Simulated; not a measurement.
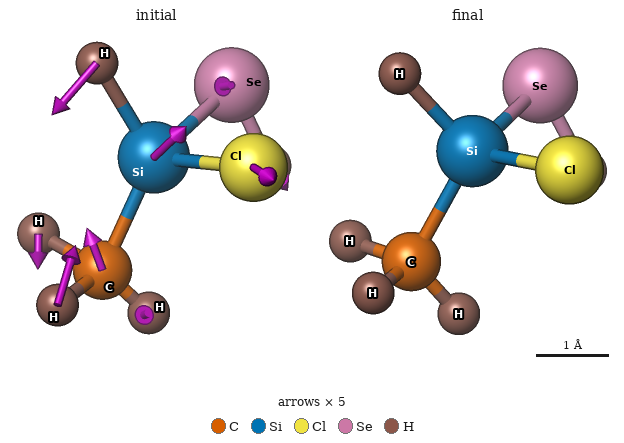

The structure of CH5ClSeSi before (left) and after (right) a relaxation, at one scale. The purple arrows give the displacements, 5 times their true length.

The picture is a ball-and-stick view, seen from a free direction.

Method: RKS PBE-d3bjatm/def2-mTZVP.

The input:
```yaml
crystal:
  periodic: [false, false, false]
  atoms:
    - {symbol: C, position_ang: [0.023075, 0.699476, -1.033319]}
    - {symbol: Si, position_ang: [0.291297, -0.555463, 0.186861]}
    - {symbol: Cl, position_ang: [2.172356, -0.306702, 1.097081]}
    - {symbol: Se, position_ang: [-1.171829, -0.683239, 1.883501]}
    - {symbol: H, position_ang: [-0.978680, 0.093644, -1.502415]}
    - {symbol: H, position_ang: [0.040815, 1.533180, -0.644742]}
    - {symbol: H, position_ang: [0.891217, 0.677580, -1.982944]}
    - {symbol: H, position_ang: [0.340884, -2.149318, -0.087240]}
    - {symbol: H, position_ang: [-1.353194, 0.657916, 2.006454]}
basis:
  gaussian: {orbitals: def2-mTZVP}
hamiltonian: {xc: {name: PBE}, dispersion: d3bjatm}
relax: {f_tol: 0.001, max_steps: 2}
output: {forces: true}
```

Run as
```bash
dft run in.yaml --threads 4 --pin off --events-out ev --progress --plain --max-ram 10444MiB
```

Describe what moved and what it gained.

The relaxation stopped without meeting its thresholds, so the last structure isn't shown to be converged. The input was poor on purpose: steps. After 1 geometry step the energy has fallen by 2.130 eV. Largest force component: 10 eV/Å at the start, 2.8 eV/Å at the end. The atom that moves furthest after the best rigid fit is H8 (0.20 Å). By element the largest moves are H 0.20 Å, Si 0.18 Å, Cl 0.17 Å, C 0.13 Å, Se 0.10 Å. Some distances before and after: C1–H7 1.287 → 1.147 Å, C1–H6 0.920 → 1.054 Å, C1–H5 1.261 → 1.159 Å, Se4–H9 1.359 → 1.447 Å. Among the angles between lasting bonds that change: C1–Si2–H8 125.9° → 110.4°, Si2–C1–H5 92.1° → 106.7°, H5–C1–H6 127.4° → 115.3°.

Run time: the run behind this (9 atoms in its input) lasted 1.4 s of wall time on 4 threads of Intel Xeon Platinum 8581C. The host was shared, so the time is rough. The program was a development build.
